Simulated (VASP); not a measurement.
# CdS (F-43m) under a change of volume

Wanted: the response of CdS to a change of volume, as a table, with a fit that predicts a row left out.

Program: VASP 6.6.1. Level of theory: LDA; plane waves and PAW (Cd, S); cell typed or built by script, in the first sound run; inputs show where later runs differ. Results are calculated unless marked as measured.

## (1) The structure

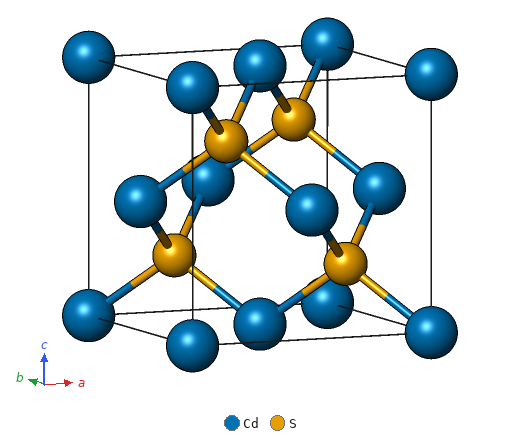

The starting structure, seen slightly off an axis (cadmium blue, sulfur orange). This picture shows the conventional cell, with its axes. Bonds to atoms that aren't drawn are left out. Some periodic images of atoms are drawn too.

Coordinates:

```xyz
2
Lattice="0.0000 2.9100 2.9100 2.9100 0.0000 2.9100 2.9100 2.9100 0.0000" Properties=species:S:1:pos:R:3 pbc="T T T"
Cd    0.0000    0.0000    0.0000
S     1.4550    1.4550    1.4550
```

## (2) Relax the crystal, LDA

The series starts from the cell that this level prefers, so that zero strain is near zero stress.

This step took 2 runs in a row; the last is shown.

Level: LDA; plane waves and PAW (Cd, S); cell typed or built by script.

INCAR reads:

```
SYSTEM = CdS
PREC = Accurate
ENCUT = 450
EDIFF = 1E-07
NELM = 120
ISMEAR = 0
SIGMA = 0.02
LREAL = .FALSE.
ALGO = Normal
GGA = CA
NBANDS = 15
LASPH = .TRUE.
LORBIT = 11
LWAVE = .FALSE.
LCHARG = .FALSE.
KPAR = 12
IBRION = 2
NSW = 40
ISIF = 3
EDIFFG = -0.005
POTIM = 0.4
```

POSCAR reads:

```
CdS
1.0
    0.0000000000      2.8843989593      2.8843989593
    2.8843989593      0.0000000000      2.8843989593
    2.8843989593      2.8843989593      0.0000000000
Cd S
1 1
Direct
    0.0000000000      0.0000000000      0.0000000000
    0.2500000000      0.2500000000      0.2500000000
```

KPOINTS reads:

```
Automatic mesh
0
Gamma
9 9 9
0 0 0
```

PAW data sets: Cd and S (LDA family, release 64).

Command:

```
mpirun -np 12 vasp_std
```

Output:

```text
[banner, memory and clock lines left out]
running   12 mpi-ranks, on    1 nodes
[...]
|                                                                             |
|           W    W    AA    RRRRR   N    N  II  N    N   GGGG   !!!           |
|           W    W   A  A   R    R  NN   N  II  NN   N  G    G  !!!           |
|           W    W  A    A  R    R  N N  N  II  N N  N  G       !!!           |
|           W WW W  AAAAAA  RRRRR   N  N N  II  N  N N  G  GGG   !            |
|           WW  WW  A    A  R   R   N   NN  II  N   NN  G    G                |
|           W    W  A    A  R    R  N    N  II  N    N   GGGG   !!!           |
|                                                                             |
|     For optimal performance we recommend to set                             |
|       NCORE = 2 up to number-of-cores-per-socket                            |
|     NCORE specifies how many cores store one orbital (NPAR=cpu/NCORE).      |
|     This setting can greatly improve the performance of VASP for DFT.       |
[...]
DAV:   4    -0.792118473965E+01   -0.23619E-01   -0.23617E-01  1323   0.402E+00
[...]
DAV:  12    -0.740676476972E+01    0.46261E-05   -0.18499E-05  1581   0.599E-02    0.643E-03
DAV:  13    -0.740676485038E+01   -0.80655E-07   -0.12593E-06  1197   0.930E-03    0.172E-03
DAV:  14    -0.740676485268E+01   -0.23001E-08   -0.26682E-08   728   0.146E-03
   1 F= -.74067649E+01 E0= -.74067649E+01  d E =-.740676E+01
[...]
N       E                     dE             d eps       ncg     rms          rms(c)
DAV:   1    -0.740683315246E+01   -0.68302E-04   -0.12254E-03  1120   0.453E-01    0.612E-02
DAV:   2    -0.740677354749E+01    0.59605E-04   -0.13797E-04  1246   0.186E-01    0.227E-02
DAV:   3    -0.740676808820E+01    0.54593E-05   -0.13229E-05  1323   0.417E-02    0.188E-02
DAV:   4    -0.740676744251E+01    0.64569E-06   -0.89516E-07  1127   0.937E-03    0.372E-03
DAV:   5    -0.740676738967E+01    0.52845E-07   -0.10868E-07   631   0.588E-03
   2 F= -.74067674E+01 E0= -.74067674E+01  d E =-.253699E-05
 trial-energy change:   -0.000003  1 .order   -0.000002   -0.000007    0.000002
 step:   0.7588(harm=  0.7588)  dis= 0.00000  next Energy=    -7.406767 (dE=-0.247E-05)
 reached required accuracy - stopping structural energy minimisation
```

It took 3.8 s on 12 MPI ranks of AMD EPYC 7R43, shared host; peak memory 1.6 GiB.

The logs omit lines about the potential files and the build; timing stands in the text.

OUTCAR, selected parts (step 2):

```text
  Total        0.0033728      0.0033728      0.0033728      0.0000000     -0.0000000      0.0000000
  in kB        0.1126613      0.1126613      0.1126613      0.0000000     -0.0000000      0.0000000
  external PRESSURE =       0.1126613 kB  Pullay stress =       0.0000000 kB

 POSITION                                       TOTAL-FORCE (eV/Angst)
 -----------------------------------------------------------------------------------
      0.00000      0.00000      0.00000        -0.000000      0.000000     -0.000000
      1.44190      1.44190      1.44190         0.000000     -0.000000      0.000000
 -----------------------------------------------------------------------------------
    total drift:                                0.000000      0.000000      0.000000

  FREE ENERGIE OF THE ION-ELECTRON SYSTEM (eV)
  ---------------------------------------------------
  free  energy   TOTEN  =        -7.4067673897 eV

  energy  without entropy=       -7.4067673897  energy(sigma->0) =       -7.40676739

 reached required accuracy - stopping structural energy minimisation

[... 3 further parts left out ...]
[key lines of the parts left out:]
E-fermi :   1.5849
```

This run gave:

| Property | Result |
| --- | --- |
| energy(sigma→0) of the program | -7.4068 eV |
| stress, compression positive | xx, yy, zz 0.01, 0.01, 0.01 GPa |
| volume | 47.966 Å³ |
| ionic steps | 2 |

## (3) Relax at fixed volume, LDA

One member in full: the volume is scaled by 1.03, and the cell is held.

Level: LDA; plane waves and PAW (Cd, S); cell typed or built by script.

INCAR, as its differences from that of step 2:

```diff
@@ -15,7 +15,8 @@
 LCHARG = .FALSE.
-KPAR = 12
+KPAR = 3
 IBRION = 2
 NSW = 40
-ISIF = 3
-EDIFFG = -0.005
+ISIF = 2
+EDIFFG = -0.004
 POTIM = 0.4
+MAXMIX = 40
```

POSCAR reads:

```
CdS
1.0
    0.0000000000      2.9123627866      2.9123627866
    2.9123627866      0.0000000000      2.9123627866
    2.9123627866      2.9123627866      0.0000000000
Cd S
1 1
Direct
    0.0000000000      0.0000000000      0.0000000000
    0.2500000000      0.2500000000      0.2500000000
```

KPOINTS is that of step 2.

Command:

```
mpirun -np 3 vasp_std
```

Output:

```text
[banner, memory and clock lines left out]
running    3 mpi-ranks, on    1 nodes
[...]
LDA part: xc-table for (Slater(with rela. corr.)+CA(PZ))
 , standard interpolation
 POSCAR, INCAR and KPOINTS ok, starting setup
[...]
entering main loop
       N       E                     dE             d eps       ncg     rms          rms(c)
DAV:   1     0.100176525105E+03    0.10018E+03   -0.84033E+03  1090   0.977E+02
DAV:   2    -0.396212108225E+01   -0.10414E+03   -0.98625E+02  1267   0.258E+02
DAV:   3    -0.788984517544E+01   -0.39277E+01   -0.39210E+01  1309   0.518E+01
DAV:   4    -0.791444891357E+01   -0.24604E-01   -0.24602E-01  1316   0.403E+00
[...]
DAV:  12    -0.739965039848E+01    0.55773E-05   -0.18667E-05  1602   0.586E-02    0.608E-03
DAV:  13    -0.739965053965E+01   -0.14117E-06   -0.13854E-06  1176   0.883E-03    0.198E-03
DAV:  14    -0.739965053677E+01    0.28792E-08   -0.14007E-08   889   0.113E-03
   1 F= -.73996505E+01 E0= -.73996505E+01  d E =-.739965E+01
[...]
reached required accuracy - stopping structural energy minimisation
```

Wall time 6.2 s (3 MPI ranks); peak memory 0.36 GiB.

OUTCAR, selected parts (step 3):

```text
  Total       -0.5796702     -0.5796702     -0.5796702      0.0000000      0.0000000     -0.0000000
  in kB      -18.7985834    -18.7985834    -18.7985834      0.0000000      0.0000000     -0.0000000
  external PRESSURE =     -18.7985834 kB  Pullay stress =       0.0000000 kB

 POSITION                                       TOTAL-FORCE (eV/Angst)
 -----------------------------------------------------------------------------------
      0.00000      0.00000      0.00000        -0.000000     -0.000000     -0.000000
      1.45618      1.45618      1.45618         0.000000      0.000000      0.000000
 -----------------------------------------------------------------------------------
    total drift:                                0.000000      0.000000     -0.000000

  FREE ENERGIE OF THE ION-ELECTRON SYSTEM (eV)
  ---------------------------------------------------
  free  energy   TOTEN  =        -7.3996505368 eV

  energy  without entropy=       -7.3996505368  energy(sigma->0) =       -7.39965054

[... 2 parts as in an earlier step ...]

[... 2 further parts left out ...]
[key lines of the parts left out:]
E-fermi :   1.2853
```

This run gave:

- energy(sigma→0) of the program: -7.3997 eV
- stress, compression positive: xx, yy, zz -1.88, -1.88, -1.88 GPa
- ionic steps: 1

## (4) Band edges, TB-mBJ with spin-orbit coupling

Short lines in KPOINTS_OPT sample the zone centre along and across the axis, for masses, and the other valleys.

Level: TB-mBJ, spin-orbit coupling; plane waves and PAW (Cd, S); cell typed or built by script.

INCAR reads:

```
SYSTEM = CdS
PREC = Accurate
ENCUT = 450
EDIFF = 1E-06
NELM = 150
ISMEAR = 0
SIGMA = 0.02
LREAL = .FALSE.
ALGO = Normal
METAGGA = MBJ
LASPH = .TRUE.
LNONCOLLINEAR = .TRUE.
MAGMOM = 0 0 0 0 0 0
NBANDS = 28
GGA_COMPAT = .FALSE.
LSORBIT = .TRUE.
LWAVE = .FALSE.
LCHARG = .FALSE.
KPAR = 3
```

POSCAR is that of step 3.

KPOINTS reads:

```
Automatic mesh
0
Gamma
7 7 7
0 0 0
```

KPOINTS_OPT reads:

```
Line mode
6
Line-mode
Reciprocal
  0.00000000   0.00000000   0.00000000
  0.02317585   0.02317585   0.00000000

  0.00000000   0.00000000   0.00000000
  0.00000000  -0.02317585  -0.02317585

  0.31000000   0.31000000   0.00000000
  0.50000000   0.50000000   0.00000000

  0.00000000   0.31000000   0.31000000
  0.00000000   0.50000000   0.50000000

  0.45000000   0.45000000   0.45000000
  0.50000000   0.50000000   0.50000000

  0.45000000   0.00000000   0.00000000
  0.50000000   0.00000000   0.00000000

  0.42500000   0.42500000   0.00000000
  0.42500000   0.44817585   0.02317585

  0.50000000   0.50000000   0.50000000
  0.48361220   0.51638780   0.50000000
```

Command:

```
mpirun -np 3 vasp_ncl
```

Output:

```text
[banner, memory and clock lines left out]
running    3 mpi-ranks, on    1 nodes
[...]
|                                                                             |
|               ----> ADVICE to this user running VASP <----                  |
|                                                                             |
|     You enforced a specific xc type in the INCAR file but a different       |
|     [... a line on the potential file left out ...]
|     I HOPE YOU KNOW WHAT YOU ARE DOING!                                     |
|                                                                             |

 LDA part: xc-table for (None), standard interpolation
 POSCAR, INCAR and KPOINTS ok, starting setup
[...]
entering main loop
       N       E                     dE             d eps       ncg     rms          rms(c)
DAV:   1     0.472733242566E+02    0.47273E+02   -0.81136E+03  1696   0.105E+03
DAV:   2    -0.702989216634E+02   -0.11757E+03   -0.11306E+03  1828   0.294E+02
DAV:   3    -0.762416883889E+02   -0.59428E+01   -0.59035E+01  1936   0.673E+01
DAV:   4    -0.762901571242E+02   -0.48469E-01   -0.48448E-01  1832   0.588E+00
[...]
DAV:  43    -0.740207485591E+02    0.10170E-05   -0.28240E-12   912   0.172E-05    0.277E-05
DAV:  44    -0.740207451402E+02    0.34189E-05   -0.24449E-12   912   0.179E-05    0.125E-05
DAV:  45    -0.740207457002E+02   -0.56003E-06   -0.39000E-13   912   0.126E-05
   1 F= -.74020746E+02 E0= -.74020746E+02  d E =-.145744E-13  mag=    -0.0000     0.0000    -0.0000
 Start KPOINTS_OPT (optional k-point list driver)
k-point batch [1-30\48]
       N       E                     dE             ncg
DAV:   1     0.153149103662E+04   -0.68652E+04     1712
DAV:   2    -0.203433137907E+04   -0.35658E+04     1916
DAV:   3    -0.219870178192E+04   -0.16437E+03     1956
DAV:   4    -0.219981689840E+04   -0.11151E+01     1968
DAV:   5    -0.219982977155E+04   -0.12873E-01     2020
DAV:   6    -0.219983005554E+04   -0.28399E-03     2044
DAV:   7    -0.219983006495E+04   -0.94157E-05     2028
DAV:   8    -0.219983006535E+04   -0.39477E-06     1428
k-point batch [31-48\48]
       N       E                     dE             ncg
DAV:   1     0.636963206306E+04   -0.79471E+04     1016
DAV:   2     0.424001878549E+04   -0.21296E+04     1112
DAV:   3     0.413790507502E+04   -0.10211E+03     1176
DAV:   4     0.413718440735E+04   -0.72067E+00     1184
DAV:   5     0.413717669016E+04   -0.77172E-02     1220
DAV:   6     0.413717654446E+04   -0.14570E-03     1220
DAV:   7     0.413717654069E+04   -0.37693E-05     1240
DAV:   8     0.413717654059E+04   -0.99895E-07      796
```

Elapsed: 2.4 min, on 3 MPI ranks; peak memory 0.91 GiB; 7.1 min of CPU time.

OUTCAR, selected parts (step 4):

```text
  LATTYP: Found a face centered cubic cell.
 ALAT       =     5.8247255732

 Subroutine GETGRP returns: Found 24 space group operations
 (whereof 24 operations were pure point group operations)

The static configuration has the point symmetry T_d .

 Found     30 irreducible k-points:

   k-points           NKPTS =     30   k-points in BZ     NKDIM =     30   number of bands    NBANDS=     28

   dimension x,y,z NGX =    28 NGY =   28 NGZ =   28
   dimension x,y,z NGXF=    56 NGYF=   56 NGZF=   56

   ENCUT  =  450.0 eV  33.07 Ry    5.75 a.u.   7.12  7.12  7.12*2*pi/ulx,y,z

   NELECT =      18.0000    total number of electrons

 E-fermi :   1.7522

 k-point     1 :       0.0000    0.0000    0.0000
  band No.  band energies     occupation
    ...
     14       1.6295      1.00000
     15       1.6579      1.00000
     16       1.6579      1.00000
     17       1.6579      1.00000
     18       1.6579      1.00000
     19       4.2897      0.00000
     20       4.2897      0.00000
     21       9.0497      0.00000
     22       9.0497      0.00000
     23       9.4388      0.00000
    ...

 k-point     2 :       0.1429    0.0000    0.0000
  band No.  band energies     occupation
    ...
     14       0.7117      1.00000
     15       1.5020      1.00000
     16       1.5020      1.00000
     17       1.5097      1.00000
     18       1.5355      1.00000
     19       5.0536      0.00000
     20       5.0536      0.00000
     21       8.9802      0.00000
     22       8.9802      0.00000
     23       9.4732      0.00000
    ...

  Total      -37.8685820    -37.8685820    -37.8685820      0.0000000      0.0000000     -0.0000000
  in kB    -1228.0702488  -1228.0702488  -1228.0702488      0.0000000      0.0000000     -0.0000000
  external PRESSURE =   -1228.0702488 kB  Pullay stress =       0.0000000 kB

 POSITION                                       TOTAL-FORCE (eV/Angst)
 -----------------------------------------------------------------------------------
      0.00000      0.00000      0.00000         0.000000      0.000000      0.000000
      1.45618      1.45618      1.45618        -0.000000     -0.000000     -0.000000
 -----------------------------------------------------------------------------------
    total drift:                                0.000000      0.000000      0.000000

  FREE ENERGIE OF THE ION-ELECTRON SYSTEM (eV)
  ---------------------------------------------------
  free  energy   TOTEN  =       -74.0207457002 eV

  energy  without entropy=      -74.0207457002  energy(sigma->0) =      -74.02074570

 Spin-Orbit-Coupling matrix elements
 Ion:    1  E_soc:     -0.0523900
 Ion:    2  E_soc:     -0.0023193

[... 1 part as in an earlier step ...]

[... 7 further parts left out ...]
```

## (5) Band edges, r2SCAN with spin-orbit coupling

Short lines in KPOINTS_OPT sample the zone centre along and across the axis, for masses, and the other valleys.

Level: r2SCAN, spin-orbit coupling; plane waves and PAW (Cd, S); cell typed or built by script.

INCAR, as its differences from that of step 4:

```diff
@@ -4,3 +4,3 @@
 EDIFF = 1E-06
-NELM = 150
+NELM = 100
 ISMEAR = 0
@@ -9,3 +9,3 @@
 ALGO = Normal
-METAGGA = MBJ
+METAGGA = R2SCAN
 LASPH = .TRUE.
```

POSCAR is that of step 4.

KPOINTS is that of step 4.

KPOINTS_OPT is that of step 4.

Command:

```
mpirun -np 3 vasp_ncl
```

Output:

```text
[banner, memory and clock lines left out]
running    3 mpi-ranks, on    1 nodes
[...]
[... a notice as in an earlier step ...]

 LDA part: xc-table for (None), standard interpolation
 POSCAR, INCAR and KPOINTS ok, starting setup
[...]
entering main loop
       N       E                     dE             d eps       ncg     rms          rms(c)
DAV:   1    -0.281644444489E+03   -0.28164E+03   -0.82744E+03  1696   0.108E+03
DAV:   2    -0.401410221510E+03   -0.11977E+03   -0.11501E+03  1836   0.298E+02
DAV:   3    -0.407686944828E+03   -0.62767E+01   -0.62369E+01  1952   0.702E+01
DAV:   4    -0.407743968547E+03   -0.57024E-01   -0.56997E-01  1844   0.645E+00
[...]
DAV:  12    -0.402637980956E+03    0.40207E-04   -0.23938E-04  1808   0.226E-01    0.399E-02
DAV:  13    -0.402637983984E+03   -0.30282E-05   -0.20339E-05  1824   0.421E-02    0.128E-02
DAV:  14    -0.402637983017E+03    0.96732E-06   -0.17042E-06  1764   0.151E-02
   1 F= -.40263798E+03 E0= -.40263798E+03  d E =-.707078E-24  mag=     0.0000    -0.0000    -0.0000
 Start KPOINTS_OPT (optional k-point list driver)
k-point batch [1-30\48]
       N       E                     dE             ncg
DAV:   1     0.112659526803E+04   -0.72701E+04     1712
DAV:   2    -0.248710563586E+04   -0.36137E+04     1908
DAV:   3    -0.266438360830E+04   -0.17728E+03     1980
DAV:   4    -0.266585006597E+04   -0.14665E+01     1924
DAV:   5    -0.266587376290E+04   -0.23697E-01     1956
DAV:   6    -0.266587437972E+04   -0.61682E-03     1976
DAV:   7    -0.266587440001E+04   -0.20290E-04     2060
DAV:   8    -0.266587440073E+04   -0.71482E-06     1440
k-point batch [31-48\48]
       N       E                     dE             ncg
DAV:   1     0.612553656449E+04   -0.81912E+04     1016
DAV:   2     0.395948354993E+04   -0.21661E+04     1124
DAV:   3     0.384924940565E+04   -0.11023E+03     1176
DAV:   4     0.384829368495E+04   -0.95572E+00     1156
DAV:   5     0.384827976000E+04   -0.13925E-01     1192
DAV:   6     0.384827947278E+04   -0.28722E-03     1192
DAV:   7     0.384827946549E+04   -0.72875E-05     1232
DAV:   8     0.384827946532E+04   -0.16992E-06      808
```

Run time: 3.3 min. Hardware: 3 MPI ranks; peak memory 0.84 GiB; 9.8 min of CPU time.

Parts of OUTCAR (step 5):

```text
  Total        0.5383691      0.5383691      0.5383691      0.0000000      0.0000000      0.0000000
  in kB       17.4591976     17.4591976     17.4591976      0.0000000      0.0000000      0.0000000
  external PRESSURE =      17.4591976 kB  Pullay stress =       0.0000000 kB

 POSITION                                       TOTAL-FORCE (eV/Angst)
 -----------------------------------------------------------------------------------
      0.00000      0.00000      0.00000         0.000000      0.000000      0.000000
      1.45618      1.45618      1.45618        -0.000000     -0.000000     -0.000000
 -----------------------------------------------------------------------------------
    total drift:                               -0.000000     -0.000000     -0.000000

  FREE ENERGIE OF THE ION-ELECTRON SYSTEM (eV)
  ---------------------------------------------------
  free  energy   TOTEN  =      -402.6379830169 eV

  energy  without entropy=     -402.6379830169  energy(sigma->0) =     -402.63798302

[... 2 parts as in an earlier step ...]

[... 1 further part left out ...]
[key lines of the parts left out:]
E-fermi :   1.3104
```

Read from the output:

| Property | Result |
| --- | --- |
| energy(sigma→0) of the program | -402.6380 eV |
| stress, compression positive | xx, yy, zz 1.75, 1.75, 1.75 GPa |

The run ends at a pressure of 1.75 GPa.

[end of part 1 of 2]

[Lines on the potential files, build, host, timing and source positions are cut from VASP's logs without a mark.]

[Logs are printed without paths, hosts, clocks, repeated set-up lines and the standing remarks that a program may print on its own settings, such as how far it seeks lower states.]

[Hosts, paths, dates, database ids (printed as entryN), source tags and the programs' standing remarks are cut or masked in the printed files.]

[In band tables of VASP the shares of atoms and orbitals are scaled to a sum of 1 inside the atoms' spheres.]
